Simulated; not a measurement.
Molecular dynamics, with input and output: Si$_{2}$NH$_{7}$F$_{2}$ (part 1 of 4)

System: Si$_{2}$NH$_{7}$F$_{2}$.
Method: UHF/STO-3G.

It belongs to a series of runs on one base structure; here: dynamics from the start. Figures and captions count atoms from 1; the log counts them from 0 in places.

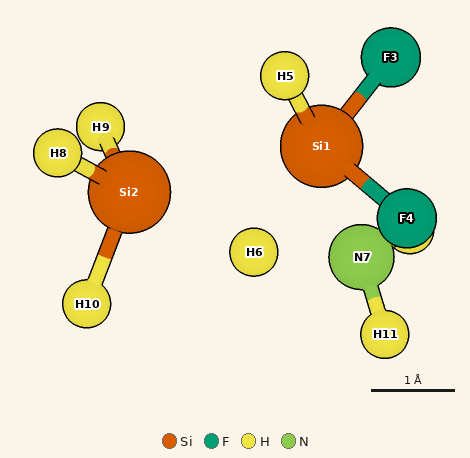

Fig. 1: The starting structure (ball-and-stick view, seen at a tilt; atoms are numbered from 1 in the order of the input).

## The input
```yaml
crystal:
  periodic: [false, false, false]
  atoms:
    - { symbol: Si, position_ang: [-0.6641, 0.8856, 0.5656] }
    - { symbol: Si, position_ang: [0.6687, -1.3326, 0.7353] }
    - { symbol: F, position_ang: [-2.1445, 0.7369, -0.0535] }
    - { symbol: F, position_ang: [-0.1855, 2.4172, 0.3686] }
    - { symbol: H, position_ang: [-1.0137, 1.0095, 1.9812] }
    - { symbol: H, position_ang: [0.4858, -0.5295, -0.9515] }
    - { symbol: "N", position_ang: [0.0072, 0.616, -1.4362] }
    - { symbol: H, position_ang: [0.8365, -1.4526, 2.1801] }
    - { symbol: H, position_ang: [-0.0996, -2.5183, 0.3272] }
    - { symbol: H, position_ang: [2.0391, -1.5592, 0.221] }
    - { symbol: H, position_ang: [0.7562, 1.2139, -1.7692] }
    - { symbol: H, position_ang: [-0.6862, 0.513, -2.1687] }
magnetization:
  spin_polarized: true
basis:
  gaussian: { orbitals: STO-3G }
hamiltonian:
  xc: hf
md:
  timestep: 0.5
  n_steps: 150
  ensemble: nve
  temperature: 1000.0
  initial_velocities: maxwell_boltzmann
  seed: 974439
```

Machine: 1 thread of Arm Neoverse N1, 24 GiB of memory available, shared host.

Run as:
```bash
dft run input.yaml --threads 1 --pin off --max-ram 2048MiB --backend cpu --events-out ev --progress --plain --runs-dir out
```

## Output
```
Engine: dft, aarch64-unknown-linux-gnu
Functional definition: HF
  exchange = exact_x
  correlation = 0
563 factors; integrals over basis functions are off by at most 1.2e-5 eV
mean field evaluation 1: about -22445.5387 eV, gradient 1.7e1 eV
mean field evaluation 2: about -22445.6679 eV, gradient 1.7e1 eV
mean field evaluation 4: about -22448.5816 eV, gradient 1.3e0 eV
mean field evaluation 8: about -22448.6070 eV, gradient 2.2e-2 eV
mean field -22448.60695796 eV, -824.9710894925 hartree, gradient 8.4e-5 eV, S^2 0.000000; 0 other end points of the search recorded, 0 dependent functions left out
the calculation of the forces begins
reference -22448.60695796 eV, -824.9710894925 hartree; 30, 30 occupied and 10, 10 virtual orbitals, 563 factors
md step     0: t =     0.00 fs  T =  1000.0 K  F+E_penalty+E_count = -22448.60695796 eV  E_kin = 1.292600 eV  conserved = -22447.31435797 eV  (34 SCF iters)
these checks for a lower state are left out or cut short: starts, cluster_reference, orbital_swaps, neighbouring_geometries, increment
563 factors; integrals over basis functions are off by at most 1.2e-5 eV
mean field evaluation 16: about -22448.8421 eV, gradient 1.3e-5 eV
mean field -22448.84210757 eV, -824.9797310816 hartree, gradient 1.3e-5 eV, S^2 0.000000; 0 other end points of the search recorded, 0 dependent functions left out
the calculation of the forces begins
reference -22448.84210757 eV, -824.9797310816 hartree; 30, 30 occupied and 10, 10 virtual orbitals, 563 factors
md step     1: t =     0.50 fs  T =  1180.8 K  F+E_penalty+E_count = -22448.84210757 eV  E_kin = 1.526330 eV  conserved = -22447.31577723 eV  (29 SCF iters)
[... from here on the SCF iterations and repeated set-up lines of each step are left out, up to the last step ...]
md step     2: t =     1.00 fs  T =  1440.0 K  F+E_penalty+E_count = -22449.17969244 eV  E_kin = 1.861360 eV  conserved = -22447.31833202 eV  (27 SCF iters)
md step     3: t =     1.50 fs  T =  1745.9 K  F+E_penalty+E_count = -22449.58075021 eV  E_kin = 2.256746 eV  conserved = -22447.32400419 eV  (27 SCF iters)
md step     4: t =     2.00 fs  T =  2032.0 K  F+E_penalty+E_count = -22449.96258276 eV  E_kin = 2.626584 eV  conserved = -22447.33599919 eV  (27 SCF iters)
md step     5: t =     2.50 fs  T =  2170.6 K  F+E_penalty+E_count = -22450.16053894 eV  E_kin = 2.805753 eV  conserved = -22447.35478582 eV  (27 SCF iters)
md step     6: t =     3.00 fs  T =  1997.7 K  F+E_penalty+E_count = -22449.94749749 eV  E_kin = 2.582221 eV  conserved = -22447.36527658 eV  (26 SCF iters)
md step     7: t =     3.50 fs  T =  1517.8 K  F+E_penalty+E_count = -22449.29147709 eV  E_kin = 1.961967 eV  conserved = -22447.32951002 eV  (26 SCF iters)
md step     8: t =     4.00 fs  T =  1194.9 K  F+E_penalty+E_count = -22448.81650020 eV  E_kin = 1.544521 eV  conserved = -22447.27197934 eV  (26 SCF iters)
md step     9: t =     4.50 fs  T =  1531.4 K  F+E_penalty+E_count = -22449.28717600 eV  E_kin = 1.979483 eV  conserved = -22447.30769342 eV  (26 SCF iters)
md step    10: t =     5.00 fs  T =  2218.7 K  F+E_penalty+E_count = -22450.23536510 eV  E_kin = 2.867894 eV  conserved = -22447.36747107 eV  (26 SCF iters)
md step    11: t =     5.50 fs  T =  2619.6 K  F+E_penalty+E_count = -22450.75736304 eV  E_kin = 3.386114 eV  conserved = -22447.37124929 eV  (27 SCF iters)
md step    12: t =     6.00 fs  T =  2560.0 K  F+E_penalty+E_count = -22450.65915965 eV  E_kin = 3.309120 eV  conserved = -22447.35003994 eV  (27 SCF iters)
md step    13: t =     6.50 fs  T =  2206.3 K  F+E_penalty+E_count = -22450.18223439 eV  E_kin = 2.851803 eV  conserved = -22447.33043138 eV  (27 SCF iters)
md step    14: t =     7.00 fs  T =  1765.2 K  F+E_penalty+E_count = -22449.59980766 eV  E_kin = 2.281751 eV  conserved = -22447.31805650 eV  (28 SCF iters)
md step    15: t =     7.50 fs  T =  1381.6 K  F+E_penalty+E_count = -22449.09754504 eV  E_kin = 1.785917 eV  conserved = -22447.31162782 eV  (30 SCF iters)
md step    16: t =     8.00 fs  T =  1135.1 K  F+E_penalty+E_count = -22448.77629708 eV  E_kin = 1.467192 eV  conserved = -22447.30910489 eV  (30 SCF iters)
md step    17: t =     8.50 fs  T =  1058.4 K  F+E_penalty+E_count = -22448.67713257 eV  E_kin = 1.368137 eV  conserved = -22447.30899587 eV  (31 SCF iters)
md step    18: t =     9.00 fs  T =  1154.4 K  F+E_penalty+E_count = -22448.80256736 eV  E_kin = 1.492194 eV  conserved = -22447.31037357 eV  (30 SCF iters)
md step    19: t =     9.50 fs  T =  1406.3 K  F+E_penalty+E_count = -22449.13066393 eV  E_kin = 1.817795 eV  conserved = -22447.31286924 eV  (31 SCF iters)
md step    20: t =    10.00 fs  T =  1782.4 K  F+E_penalty+E_count = -22449.62089177 eV  E_kin = 2.303922 eV  conserved = -22447.31696928 eV  (29 SCF iters)
md step    21: t =    10.50 fs  T =  2230.5 K  F+E_penalty+E_count = -22450.20756440 eV  E_kin = 2.883184 eV  conserved = -22447.32438017 eV  (28 SCF iters)
md step    22: t =    11.00 fs  T =  2660.9 K  F+E_penalty+E_count = -22450.77715962 eV  E_kin = 3.439539 eV  conserved = -22447.33762052 eV  (27 SCF iters)
md step    23: t =    11.50 fs  T =  2927.0 K  F+E_penalty+E_count = -22451.14009259 eV  E_kin = 3.783442 eV  conserved = -22447.35665053 eV  (27 SCF iters)
md step    24: t =    12.00 fs  T =  2851.6 K  F+E_penalty+E_count = -22451.05490385 eV  E_kin = 3.685969 eV  conserved = -22447.36893485 eV  (49 SCF iters)
md step    25: t =    12.50 fs  T =  2403.1 K  F+E_penalty+E_count = -22450.44778574 eV  E_kin = 3.106188 eV  conserved = -22447.34159761 eV  (26 SCF iters)
md step    26: t =    13.00 fs  T =  1974.9 K  F+E_penalty+E_count = -22449.83616687 eV  E_kin = 2.552770 eV  conserved = -22447.28339716 eV  (27 SCF iters)
md step    27: t =    13.50 fs  T =  2112.7 K  F+E_penalty+E_count = -22450.03039557 eV  E_kin = 2.730885 eV  conserved = -22447.29951072 eV  (26 SCF iters)
md step    28: t =    14.00 fs  T =  2678.4 K  F+E_penalty+E_count = -22450.81914772 eV  E_kin = 3.462052 eV  conserved = -22447.35709585 eV  (26 SCF iters)
md step    29: t =    14.50 fs  T =  3086.2 K  F+E_penalty+E_count = -22451.35528765 eV  E_kin = 3.989197 eV  conserved = -22447.36609065 eV  (26 SCF iters)
md step    30: t =    15.00 fs  T =  3118.5 K  F+E_penalty+E_count = -22451.37676747 eV  E_kin = 4.031017 eV  conserved = -22447.34575069 eV  (27 SCF iters)
md step    31: t =    15.50 fs  T =  2920.1 K  F+E_penalty+E_count = -22451.10152987 eV  E_kin = 3.774467 eV  conserved = -22447.32706308 eV  (27 SCF iters)
md step    32: t =    16.00 fs  T =  2678.5 K  F+E_penalty+E_count = -22450.78106424 eV  E_kin = 3.462204 eV  conserved = -22447.31886059 eV  (27 SCF iters)
md step    33: t =    16.50 fs  T =  2488.6 K  F+E_penalty+E_count = -22450.53521133 eV  E_kin = 3.216785 eV  conserved = -22447.31842614 eV  (28 SCF iters)
md step    34: t =    17.00 fs  T =  2362.2 K  F+E_penalty+E_count = -22450.37367857 eV  E_kin = 3.053349 eV  conserved = -22447.32032950 eV  (29 SCF iters)
md step    35: t =    17.50 fs  T =  2281.5 K  F+E_penalty+E_count = -22450.26996868 eV  E_kin = 2.949037 eV  conserved = -22447.32093165 eV  (29 SCF iters)
md step    36: t =    18.00 fs  T =  2240.4 K  F+E_penalty+E_count = -22450.21537713 eV  E_kin = 2.895982 eV  conserved = -22447.31939494 eV  (28 SCF iters)
md step    37: t =    18.50 fs  T =  2255.9 K  F+E_penalty+E_count = -22450.23286382 eV  E_kin = 2.915919 eV  conserved = -22447.31694472 eV  (29 SCF iters)
md step    38: t =    19.00 fs  T =  2354.4 K  F+E_penalty+E_count = -22450.35934411 eV  E_kin = 3.043281 eV  conserved = -22447.31606279 eV  (28 SCF iters)
md step    39: t =    19.50 fs  T =  2544.0 K  F+E_penalty+E_count = -22450.60836375 eV  E_kin = 3.288314 eV  conserved = -22447.32004981 eV  (27 SCF iters)
md step    40: t =    20.00 fs  T =  2778.5 K  F+E_penalty+E_count = -22450.92306167 eV  E_kin = 3.591551 eV  conserved = -22447.33151030 eV  (26 SCF iters)
md step    41: t =    20.50 fs  T =  2939.6 K  F+E_penalty+E_count = -22451.14708475 eV  E_kin = 3.799715 eV  conserved = -22447.34737016 eV  (26 SCF iters)
md step    42: t =    21.00 fs  T =  2893.3 K  F+E_penalty+E_count = -22451.09037606 eV  E_kin = 3.739914 eV  conserved = -22447.35046241 eV  (26 SCF iters)
md step    43: t =    21.50 fs  T =  2680.2 K  F+E_penalty+E_count = -22450.78512590 eV  E_kin = 3.464453 eV  conserved = -22447.32067260 eV  (25 SCF iters)
md step    44: t =    22.00 fs  T =  2622.1 K  F+E_penalty+E_count = -22450.68700793 eV  E_kin = 3.389366 eV  conserved = -22447.29764164 eV  (25 SCF iters)
md step    45: t =    22.50 fs  T =  2908.6 K  F+E_penalty+E_count = -22451.09113789 eV  E_kin = 3.759607 eV  conserved = -22447.33153058 eV  (25 SCF iters)
md step    46: t =    23.00 fs  T =  3241.5 K  F+E_penalty+E_count = -22451.55006989 eV  E_kin = 4.190003 eV  conserved = -22447.36006656 eV  (25 SCF iters)
md step    47: t =    23.50 fs  T =  3305.1 K  F+E_penalty+E_count = -22451.62270097 eV  E_kin = 4.272219 eV  conserved = -22447.35048179 eV  (25 SCF iters)
md step    48: t =    24.00 fs  T =  3128.3 K  F+E_penalty+E_count = -22451.37577489 eV  E_kin = 4.043609 eV  conserved = -22447.33216585 eV  (25 SCF iters)
md step    49: t =    24.50 fs  T =  2877.0 K  F+E_penalty+E_count = -22451.04335655 eV  E_kin = 3.718809 eV  conserved = -22447.32454777 eV  (25 SCF iters)
md step    50: t =    25.00 fs  T =  2638.4 K  F+E_penalty+E_count = -22450.73472480 eV  E_kin = 3.410408 eV  conserved = -22447.32431699 eV  (26 SCF iters)
md step    51: t =    25.50 fs  T =  2422.4 K  F+E_penalty+E_count = -22450.45439149 eV  E_kin = 3.131221 eV  conserved = -22447.32317078 eV  (27 SCF iters)
md step    52: t =    26.00 fs  T =  2239.9 K  F+E_penalty+E_count = -22450.21437246 eV  E_kin = 2.895339 eV  conserved = -22447.31903359 eV  (28 SCF iters)
md step    53: t =    26.50 fs  T =  2131.4 K  F+E_penalty+E_count = -22450.06947436 eV  E_kin = 2.754988 eV  conserved = -22447.31448665 eV  (28 SCF iters)
md step    54: t =    27.00 fs  T =  2143.8 K  F+E_penalty+E_count = -22450.08336430 eV  E_kin = 2.771058 eV  conserved = -22447.31230639 eV  (27 SCF iters)
md step    55: t =    27.50 fs  T =  2299.9 K  F+E_penalty+E_count = -22450.28665076 eV  E_kin = 2.972795 eV  conserved = -22447.31385582 eV  (27 SCF iters)
md step    56: t =    28.00 fs  T =  2579.8 K  F+E_penalty+E_count = -22450.65427731 eV  E_kin = 3.334675 eV  conserved = -22447.31960270 eV  (27 SCF iters)
md step    57: t =    28.50 fs  T =  2915.3 K  F+E_penalty+E_count = -22451.09807802 eV  E_kin = 3.768312 eV  conserved = -22447.32976620 eV  (26 SCF iters)
md step    58: t =    29.00 fs  T =  3190.7 K  F+E_penalty+E_count = -22451.46759480 eV  E_kin = 4.124350 eV  conserved = -22447.34324530 eV  (26 SCF iters)
md step    59: t =    29.50 fs  T =  3267.7 K  F+E_penalty+E_count = -22451.57745574 eV  E_kin = 4.223874 eV  conserved = -22447.35358135 eV  (25 SCF iters)
md step    60: t =    30.00 fs  T =  3071.9 K  F+E_penalty+E_count = -22451.31690892 eV  E_kin = 3.970690 eV  conserved = -22447.34621850 eV  (25 SCF iters)
md step    61: t =    30.50 fs  T =  2731.7 K  F+E_penalty+E_count = -22450.84890189 eV  E_kin = 3.530939 eV  conserved = -22447.31796294 eV  (24 SCF iters)
md step    62: t =    31.00 fs  T =  2541.8 K  F+E_penalty+E_count = -22450.59340507 eV  E_kin = 3.285572 eV  conserved = -22447.30783313 eV  (41 SCF iters)
md step    63: t =    31.50 fs  T =  2605.2 K  F+E_penalty+E_count = -22450.69837933 eV  E_kin = 3.367427 eV  conserved = -22447.33095202 eV  (23 SCF iters)
md step    64: t =    32.00 fs  T =  2721.7 K  F+E_penalty+E_count = -22450.86030362 eV  E_kin = 3.518006 eV  conserved = -22447.34229768 eV  (23 SCF iters)
md step    65: t =    32.50 fs  T =  2748.8 K  F+E_penalty+E_count = -22450.88566409 eV  E_kin = 3.553141 eV  conserved = -22447.33252276 eV  (25 SCF iters)
md step    66: t =    33.00 fs  T =  2738.5 K  F+E_penalty+E_count = -22450.86487565 eV  E_kin = 3.539754 eV  conserved = -22447.32512175 eV  (25 SCF iters)
md step    67: t =    33.50 fs  T =  2748.5 K  F+E_penalty+E_count = -22450.88078737 eV  E_kin = 3.552754 eV  conserved = -22447.32803373 eV  (25 SCF iters)
md step    68: t =    34.00 fs  T =  2746.3 K  F+E_penalty+E_count = -22450.88217431 eV  E_kin = 3.549906 eV  conserved = -22447.33226844 eV  (26 SCF iters)
md step    69: t =    34.50 fs  T =  2679.4 K  F+E_penalty+E_count = -22450.79470025 eV  E_kin = 3.463337 eV  conserved = -22447.33136370 eV  (26 SCF iters)
md step    70: t =    35.00 fs  T =  2546.1 K  F+E_penalty+E_count = -22450.61751118 eV  E_kin = 3.291139 eV  conserved = -22447.32637229 eV  (27 SCF iters)
md step    71: t =    35.50 fs  T =  2394.9 K  F+E_penalty+E_count = -22450.41622706 eV  E_kin = 3.095663 eV  conserved = -22447.32056430 eV  (27 SCF iters)
md step    72: t =    36.00 fs  T =  2289.5 K  F+E_penalty+E_count = -22450.27560349 eV  E_kin = 2.959401 eV  conserved = -22447.31620210 eV  (27 SCF iters)
md step    73: t =    36.50 fs  T =  2280.9 K  F+E_penalty+E_count = -22450.26271798 eV  E_kin = 2.948259 eV  conserved = -22447.31445940 eV  (27 SCF iters)
md step    74: t =    37.00 fs  T =  2390.4 K  F+E_penalty+E_count = -22450.40607710 eV  E_kin = 3.089789 eV  conserved = -22447.31628828 eV  (27 SCF iters)
md step    75: t =    37.50 fs  T =  2598.0 K  F+E_penalty+E_count = -22450.68061821 eV  E_kin = 3.358177 eV  conserved = -22447.32244115 eV  (26 SCF iters)
md step    76: t =    38.00 fs  T =  2837.9 K  F+E_penalty+E_count = -22450.99996709 eV  E_kin = 3.668228 eV  conserved = -22447.33173902 eV  (26 SCF iters)
md step    77: t =    38.50 fs  T =  3019.7 K  F+E_penalty+E_count = -22451.24162467 eV  E_kin = 3.903325 eV  conserved = -22447.33829934 eV  (25 SCF iters)
md step    78: t =    39.00 fs  T =  3097.0 K  F+E_penalty+E_count = -22451.33738088 eV  E_kin = 4.003181 eV  conserved = -22447.33419963 eV  (31 SCF iters)
md step    79: t =    39.50 fs  T =  3128.0 K  F+E_penalty+E_count = -22451.36916727 eV  E_kin = 4.043232 eV  conserved = -22447.32593483 eV  (30 SCF iters)
md step    80: t =    40.00 fs  T =  3189.1 K  F+E_penalty+E_count = -22451.45551040 eV  E_kin = 4.122253 eV  conserved = -22447.33325786 eV  (29 SCF iters)
md step    81: t =    40.50 fs  T =  3218.1 K  F+E_penalty+E_count = -22451.50473262 eV  E_kin = 4.159680 eV  conserved = -22447.34505243 eV  (22 SCF iters)
md step    82: t =    41.00 fs  T =  3114.9 K  F+E_penalty+E_count = -22451.36328423 eV  E_kin = 4.026273 eV  conserved = -22447.33701167 eV  (24 SCF iters)
md step    83: t =    41.50 fs  T =  2940.9 K  F+E_penalty+E_count = -22451.12380544 eV  E_kin = 3.801377 eV  conserved = -22447.32242855 eV  (24 SCF iters)
md step    84: t =    42.00 fs  T =  2821.1 K  F+E_penalty+E_count = -22450.96942347 eV  E_kin = 3.646601 eV  conserved = -22447.32282221 eV  (25 SCF iters)
md step    85: t =    42.50 fs  T =  2755.4 K  F+E_penalty+E_count = -22450.89269824 eV  E_kin = 3.561571 eV  conserved = -22447.33112708 eV  (25 SCF iters)
md step    86: t =    43.00 fs  T =  2659.1 K  F+E_penalty+E_count = -22450.77017497 eV  E_kin = 3.437136 eV  conserved = -22447.33303874 eV  (25 SCF iters)
md step    87: t =    43.50 fs  T =  2498.3 K  F+E_penalty+E_count = -22450.55732413 eV  E_kin = 3.229265 eV  conserved = -22447.32805892 eV  (25 SCF iters)
md step    88: t =    44.00 fs  T =  2313.8 K  F+E_penalty+E_count = -22450.31261599 eV  E_kin = 2.990836 eV  conserved = -22447.32178012 eV  (25 SCF iters)
md step    89: t =    44.50 fs  T =  2169.4 K  F+E_penalty+E_count = -22450.12197590 eV  E_kin = 2.804179 eV  conserved = -22447.31779652 eV  (26 SCF iters)
md step    90: t =    45.00 fs  T =  2108.7 K  F+E_penalty+E_count = -22450.04266648 eV  E_kin = 2.725647 eV  conserved = -22447.31701900 eV  (26 SCF iters)
md step    91: t =    45.50 fs  T =  2139.8 K  F+E_penalty+E_count = -22450.08527456 eV  E_kin = 2.765863 eV  conserved = -22447.31941198 eV  (26 SCF iters)
md step    92: t =    46.00 fs  T =  2235.5 K  F+E_penalty+E_count = -22450.21383189 eV  E_kin = 2.889563 eV  conserved = -22447.32426883 eV  (26 SCF iters)
md step    93: t =    46.50 fs  T =  2344.1 K  F+E_penalty+E_count = -22450.35928302 eV  E_kin = 3.030024 eV  conserved = -22447.32925857 eV  (26 SCF iters)
md step    94: t =    47.00 fs  T =  2419.1 K  F+E_penalty+E_count = -22450.45733806 eV  E_kin = 3.126906 eV  conserved = -22447.33043156 eV  (48 SCF iters)
```

Timing: the run behind this (12 atoms in its input) took 4.2 min of wall time on one thread of Arm Neoverse N1. The machine was shared, so the time is rough. The program was a development build.
